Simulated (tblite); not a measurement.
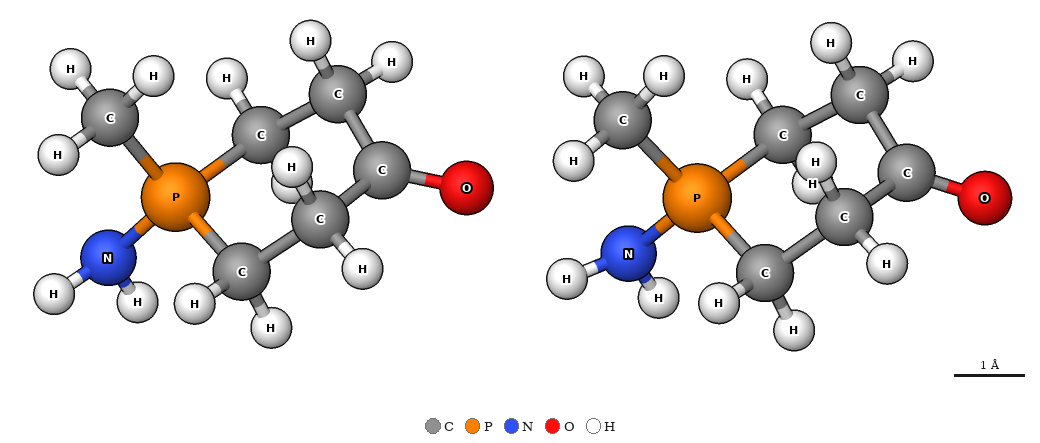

Two geometries of C₆H₁₃NOP (charge +1), drawn at one scale. One is the start of a relaxation, the other its converged end. Style: ball-and-stick. Shown from a free direction.

The calculation used GFN2-xTB geometry optimisation, gas phase in tblite. 

Which one is relaxed?

Answer. The right one is the relaxed one. An H atom moves most after the best rigid fit: 0.26 Å. Largest moves by element: H 0.26 Å, O 0.22 Å, C 0.11 Å, N 0.08 Å, P 0.05 Å. Among the contacts that change: C–O 1.236 → 1.195 Å, C–P 1.788 → 1.828 Å, C–P 1.766 → 1.803 Å, N–P 1.612 → 1.645 Å. Among the angles between lasting bonds that change: H–N–H 104.9° → 111.9°, C–P–N 111.1° → 106.2°, N–P–C 110.8° → 115.2°. The energy falls by 0.234 eV in 68 geometry steps.
